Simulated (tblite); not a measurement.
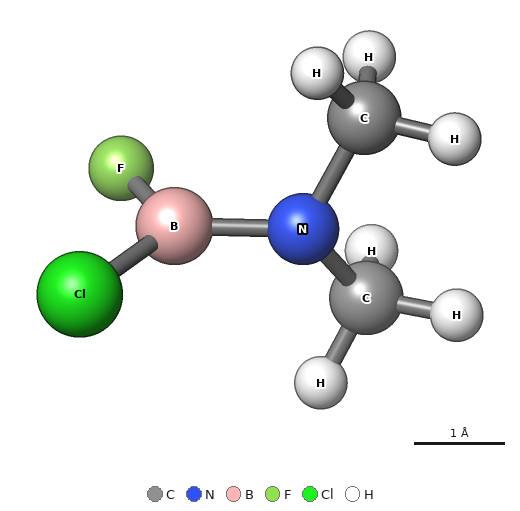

*The input geometry (ball-and-stick view, seen at a tilt).*

Bond lengths as drawn: B–Cl 1.73 Å, B–F 1.32 Å, B–N 1.44 Å, C–H 1.09 to 1.10 Å and C–N 1.46 Å.

# Run report: C$_{2}$H$_{6}$BClFN, saddle-point search

C$_{2}$H$_{6}$BClFN, computed with GFN2-xTB saddle search (eigenvector following) and harmonic vibrations, gas phase (tblite 0.8.0).

### Input
```
{"job": {"xc": "GFN2-xTB", "basis": "xTB", "kind": "saddle"}, "charge": 0, "multiplicity": 1}
C     -0.516224    -1.332366    -0.724729
N      0.198575    -0.136943    -0.298643
C      0.160106     0.914916    -1.305426
B      1.435248    -0.322949     0.421928
F      2.497724    -0.803344    -0.199738
Cl     1.658319     0.043418     2.099630
H     -1.544672    -1.054440    -0.957631
H     -0.063244    -1.796175    -1.611008
H     -0.522322    -2.055727     0.087589
H     -0.883202     1.143761    -1.525176
H      0.663853     0.621083    -2.235828
H      0.640770     1.807359    -0.910890
```

The first line tells a small driver script what to run in tblite; the rest is the geometry in Å.

Hardware: 1 CPU thread, shared host.

Run as:
```bash
OMP_NUM_THREADS=1 python <driver script> task.json out
```

### Log
```
step      E/eV     max force
  0    -567.66976   0.3907
  1    -567.68276   0.0175
  2    -567.68277   0.0144
  3    -567.68279   0.0000
lowest wavenumbers (cm-1): -139.4 114.1 137.6 183.2 203.5 262.0
```

### Trajectory as extended XYZ (Å, eV, eV/Å), 4 frames, from step=0 to step=3
```
12
Properties=species:S:1:pos:R:3:forces:R:3 step=0 energy=-567.66976
C    -0.5162   -1.3324   -0.7247    0.0080  -0.0030   0.0320
N     0.1986   -0.1369   -0.2986   -0.1680   0.0770   0.1040
C     0.1601    0.9149   -1.3054    0.0130   0.0130   0.0280
B     1.4352   -0.3229    0.4219   -0.0510   0.0860   0.2720
F     2.4977   -0.8033   -0.1997    0.3580  -0.1270  -0.0740
Cl    1.6583    0.0434    2.0996   -0.1490  -0.0480  -0.3580
H    -1.5447   -1.0544   -0.9576   -0.0070  -0.0020  -0.0040
H    -0.0632   -1.7962   -1.6110    0.0010   0.0050   0.0050
H    -0.5223   -2.0557    0.0876    0.0000  -0.0050  -0.0020
H    -0.8832    1.1438   -1.5252   -0.0070   0.0040  -0.0050
H     0.6639    0.6211   -2.2358    0.0000  -0.0020   0.0060
H     0.6408    1.8074   -0.9109    0.0030   0.0030  -0.0040
12
Properties=species:S:1:pos:R:3:forces:R:3 step=1 energy=-567.68276
C    -0.5165   -1.3327   -0.7215   -0.0010   0.0000   0.0000
N     0.2038   -0.1390   -0.3003   -0.0120   0.0010  -0.0100
C     0.1606    0.9167   -1.3028   -0.0010   0.0000  -0.0010
B     1.4480   -0.3294    0.4117    0.0080  -0.0050  -0.0110
F     2.5345   -0.8113   -0.1875    0.0040  -0.0010   0.0010
Cl    1.6099    0.0500    2.0688    0.0010   0.0040   0.0170
H    -1.5475   -1.0539   -0.9431    0.0020   0.0000   0.0010
H    -0.0736   -1.7954   -1.6135   -0.0010   0.0010   0.0020
H    -0.5142   -2.0581    0.0892    0.0000   0.0000  -0.0010
H    -0.8838    1.1510   -1.5129    0.0020   0.0000   0.0010
H     0.6548    0.6249   -2.2389   -0.0010   0.0010   0.0020
H     0.6488    1.8057   -0.9093    0.0000  -0.0010  -0.0010
12
Properties=species:S:1:pos:R:3:forces:R:3 step=2 energy=-567.68277
C    -0.5162   -1.3334   -0.7230   -0.0010  -0.0010  -0.0010
N     0.2081   -0.1414   -0.3048    0.0000   0.0000   0.0010
C     0.1610    0.9164   -1.3044    0.0000   0.0010  -0.0010
B     1.4492   -0.3296    0.4126    0.0080   0.0000   0.0080
F     2.5405   -0.8108   -0.1784   -0.0100   0.0040   0.0030
Cl    1.6019    0.0534    2.0722   -0.0010  -0.0030  -0.0140
H    -1.5491   -1.0537   -0.9353    0.0050  -0.0010   0.0000
H    -0.0810   -1.7935   -1.6201   -0.0010   0.0010   0.0030
H    -0.5075   -2.0613    0.0854   -0.0010   0.0010  -0.0020
H    -0.8843    1.1552   -1.5061    0.0040  -0.0010   0.0010
H     0.6468    0.6244   -2.2450   -0.0010   0.0010   0.0030
H     0.6555    1.8028   -0.9131   -0.0010  -0.0020  -0.0020
12
Properties=species:S:1:pos:R:3:forces:R:3 step=3 energy=-567.68279
C    -0.5164   -1.3331   -0.7223    0.0000   0.0000   0.0000
N     0.2060   -0.1402   -0.3027    0.0000   0.0000   0.0000
C     0.1608    0.9166   -1.3036    0.0000   0.0000   0.0000
B     1.4488   -0.3296    0.4121    0.0000   0.0000   0.0000
F     2.5377   -0.8111   -0.1828    0.0000   0.0000   0.0000
Cl    1.6059    0.0517    2.0706    0.0000   0.0000   0.0000
H    -1.5482   -1.0537   -0.9392    0.0000   0.0000   0.0000
H    -0.0774   -1.7946   -1.6167    0.0000   0.0000   0.0000
H    -0.5110   -2.0596    0.0873    0.0000   0.0000   0.0000
H    -0.8840    1.1530   -1.5095    0.0000   0.0000   0.0000
H     0.6508    0.6249   -2.2419    0.0000   0.0000   0.0000
H     0.6520    1.8043   -0.9112    0.0000   0.0000   0.0000
```

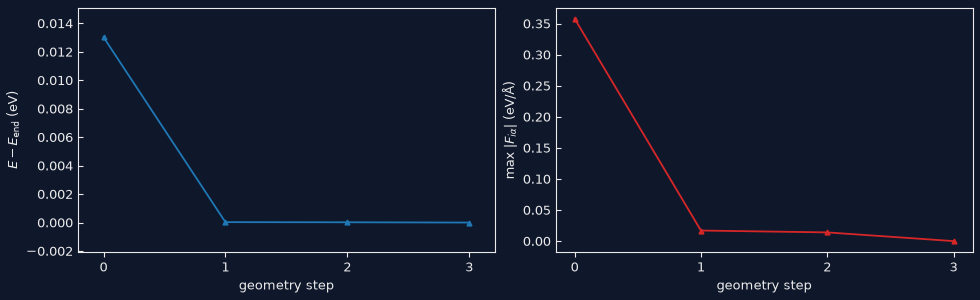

*Progress of the saddle-point search, step by step (steps are counted from 0).*

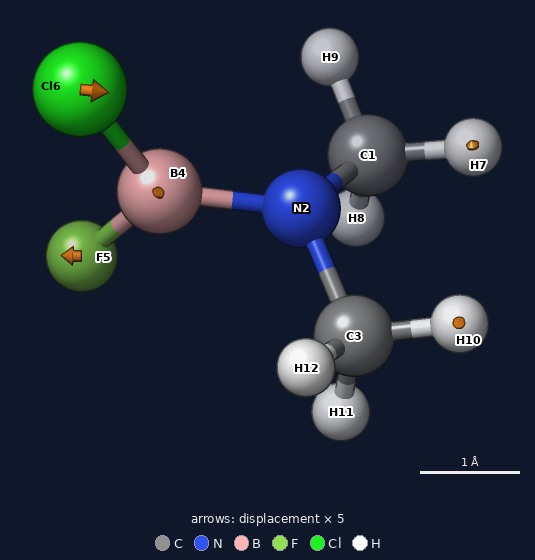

*The starting structure with the displacements as orange arrows, magnified 5 times (ball-and-stick view, seen at a tilt). The two geometries are laid on each other by the best rigid fit.*

The energy falls by 0.013 eV in 3 geometry steps. Largest force component: 0.36 eV/Å at the start, under 0.0001 eV/Å at the end. The atom that moves furthest after the best rigid fit is Cl6 (0.060 Å). Largest moves by element: Cl 0.060 Å, F 0.044 Å, H 0.019 Å, B 0.018 Å, N 0.009 Å, C 0.003 Å. Among the contacts that change: B4–Cl6 1.732 → 1.709 Å, B4–F5 1.321 → 1.331 Å. Among the angles that change: N2–B4–Cl6 124.5° → 122.0°. (Atoms are counted from 1 in the order of the input.)

### Summary

```tsv
quantity	value
outcome	converged
total energy	−567.6828 eV
point group	Cs
wall time	1.2 s
peak memory	0.19 GiB
```

Hardware used: one thread of Intel Xeon Platinum 8488C. The machine was shared with other jobs.
